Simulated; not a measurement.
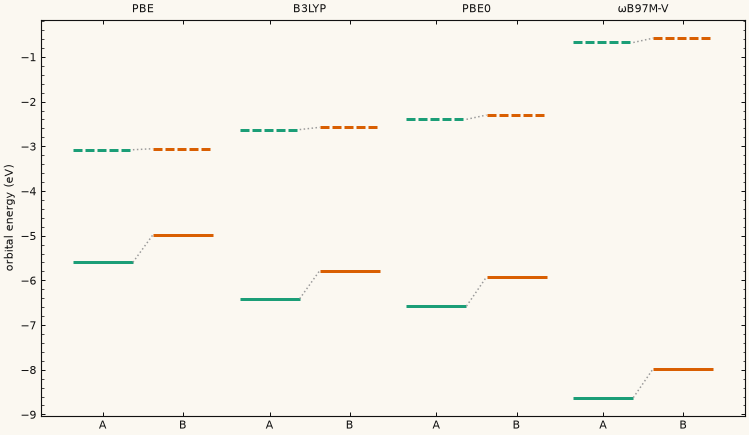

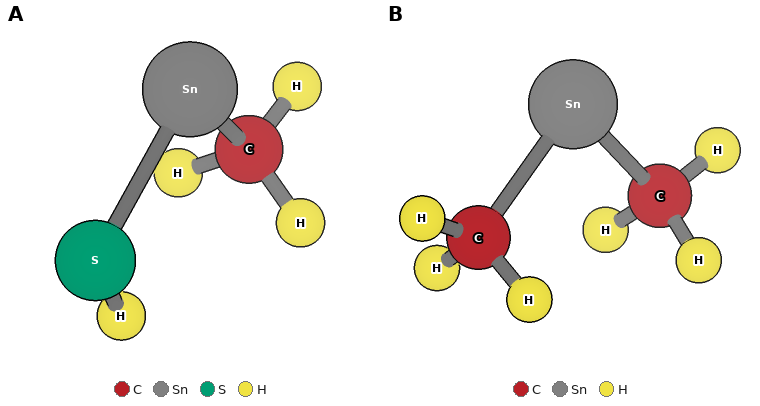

One change: A, CH₄SSn (SMILES [CH3][Sn][SH]), becomes B, C₂H₆Sn (SMILES [CH3][Sn][CH3]). SH on Sn is replaced by CH₃. HOMO (solid) and LUMO (dashed) computed in def2-TZVPP at PBE0-D4/def2-TZVP geometries, both minima by their frequencies, gas phase.

**What does the change do to HOMO and LUMO?**

PBE: the HOMO rises by 0.62 eV, the LUMO rises by 0.02 eV, and the separation goes from 2.52 to 1.93 eV. B3LYP: the HOMO rises by 0.63 eV, the LUMO rises by 0.05 eV, and the separation goes from 3.78 to 3.21 eV. PBE0: the HOMO rises by 0.65 eV, the LUMO rises by 0.10 eV, and the separation goes from 4.18 to 3.62 eV. ωB97M-V: the HOMO rises by 0.65 eV, the LUMO rises by 0.10 eV, and the separation goes from 7.95 to 7.39 eV.

**Do the functionals agree on the effect?**

They agree on the direction for both levels; the HOMO shift lies between 0.62 and 0.65 eV and the LUMO shift between 0.02 and 0.10 eV, while the separations themselves differ by up to 5.5 eV between functionals.

Known limits of this run: core potentials past krypton; spin-orbit coupling is left out, and with Sn it can shift these values.
